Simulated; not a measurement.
C₃H₁₁GaO

The calculation's input:

```
crystal:
  periodic: [false, false, false]
  atoms:
    - {symbol: C, position_ang: [-0.163840, 0.696257, -2.210612]}
    - {symbol: O, position_ang: [0.054963, 1.088878, -0.857365]}
    - {symbol: Ga, position_ang: [-0.638938, -0.267022, 0.710954]}
    - {symbol: C, position_ang: [0.447434, -1.858654, 0.213942]}
    - {symbol: C, position_ang: [-0.038161, 0.843209, 2.240804]}
    - {symbol: H, position_ang: [-1.220591, 0.448314, -2.290496]}
    - {symbol: H, position_ang: [0.431757, -0.181930, -2.470500]}
    - {symbol: H, position_ang: [0.067254, 1.522511, -2.885979]}
    - {symbol: H, position_ang: [0.981311, 1.311485, -0.726552]}
    - {symbol: H, position_ang: [-2.156241, -0.231065, 0.253877]}
    - {symbol: H, position_ang: [0.285526, -2.658252, 0.943429]}
    - {symbol: H, position_ang: [1.519598, -1.639930, 0.217132]}
    - {symbol: H, position_ang: [0.180326, -2.262788, -0.765771]}
    - {symbol: H, position_ang: [-0.356024, 0.386105, 3.182599]}
    - {symbol: H, position_ang: [1.051200, 0.933546, 2.283220]}
    - {symbol: H, position_ang: [-0.468574, 1.846636, 2.205414]}
basis:
  gaussian: {orbitals: def2-TZVPP}
hamiltonian: {xc: pbe0, dispersion: d4}
output: {orbitals: {seedname: orbitals}}
```

Launched as:

```sh
dft run in.yaml --threads 4 --pin off --events-out ev --progress --plain --max-ram 11315MiB
```

Geometry: PBE0-D4/def2-TZVP.

Computed with RKS PBE0-D4/def2-TZVPP.

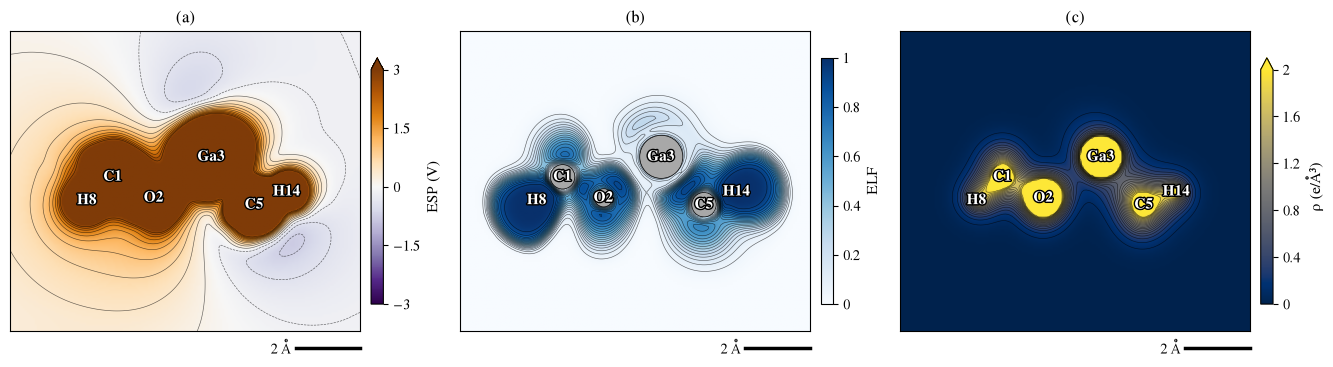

Figure 1. (a) molecular electrostatic potential; (b) electron localisation function; (c) total electron density on the plane of atoms O2, Ga3 and C5. Grey discs cover the atomic cores in the ELF map.

Q: What does the map show?

A: The plane passes through C, O, Ga and H nuclei. C–O (1.43 Å): ρ is about 2 e/Å³ halfway, with its minimum of 1.7 e/Å³ about 0.5 Å from C; the ELF peaks at about 0.90 between the atoms: a shared but strongly polarised pair. C–Ga (1.98 Å): ρ at the midpoint is about 0.76 e/Å³; the ELF peaks at about 0.90 in the valence shell of C, 0.7 Å from its nucleus, and is about 0.55 at the midpoint. Ga–O (2.19 Å): ρ at the midpoint is about 0.34 e/Å³; the ELF peaks at about 0.90 in the valence shell of O, 0.6 Å from its nucleus, and is about 0.20 at the midpoint. C–H (1.09 Å): the density is about 2.1 e/Å³ at the midpoint; the ELF climbs to about 1 towards the hydrogen, as it does in any bond to H (a covalent bond by its length). In this plane, outside the dense part of the molecule, the potential is most negative (−0.8 V) near C5.

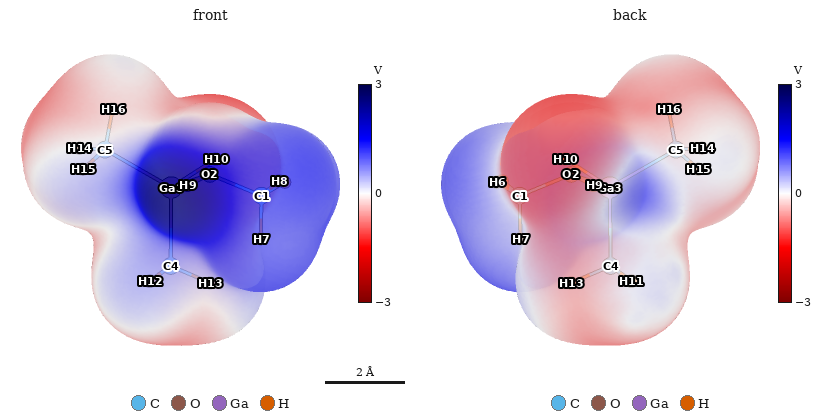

Figure 2. The molecular electrostatic potential painted on the density surface at 0.001 e/bohr³, seen from the front and from behind; the colour scale runs from red (negative) to blue (positive).

Q: Where is the surface potential most negative and most positive?

A: The most negative region (about −1.0 V) lies over H10, the most positive (about +2.6 V) over H9.

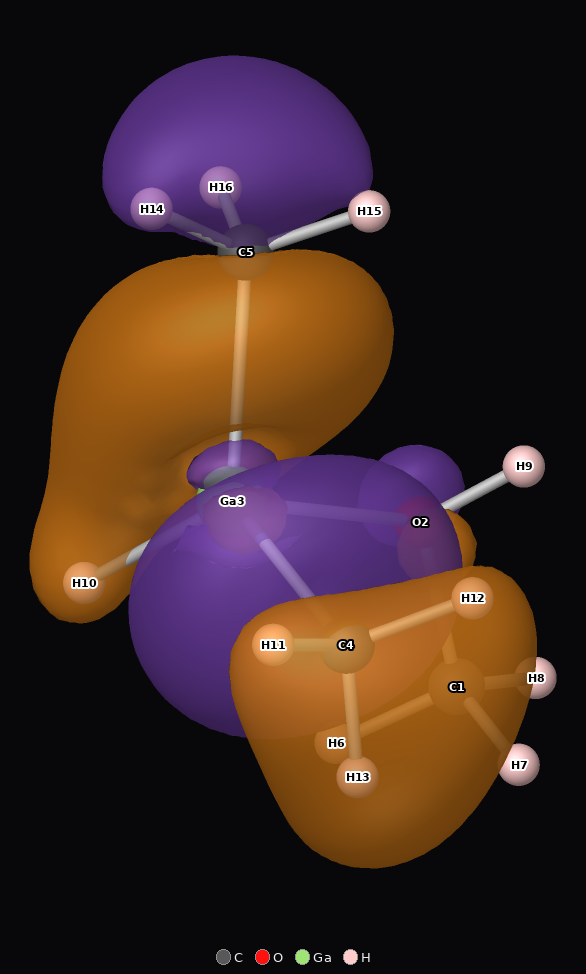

Figure 3. The HOMO at ±0.08 Å⁻³ᐟ² (orange and purple are the two phases), seen at an oblique angle.

Q: Where does this orbital lie, and at what energy?

A: Its weight (Hirshfeld) is mainly on C4 (about 35 %), Ga3 (about 25 %) and C5 (about 20 %). Its energy is −7.00 eV.

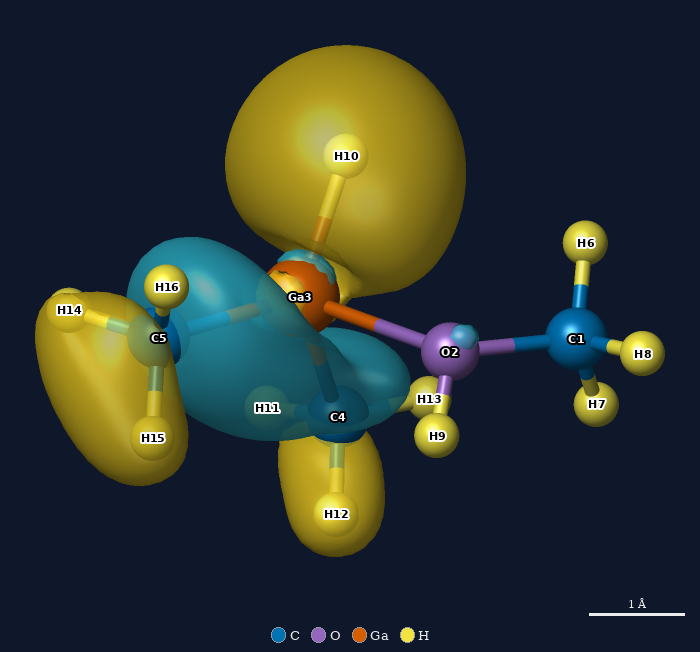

Figure 4. The HOMO−1 at ±0.1 Å⁻³ᐟ² (yellow and cyan are the two phases), seen from one side.

Q: Describe this orbital and give its energy.

A: Its weight (Hirshfeld) is mainly on H10 (about 35 %), Ga3 (about 30 %), C5 (about 20 %) and C4 (about 5 %). Its energy is −7.20 eV.

Run time: the PBE0-D4/def2-TZVPP single point behind this (16 atoms in its input) took 6.5 s on 4 threads of Arm Neoverse V2. The host was shared, and the program was a development build.
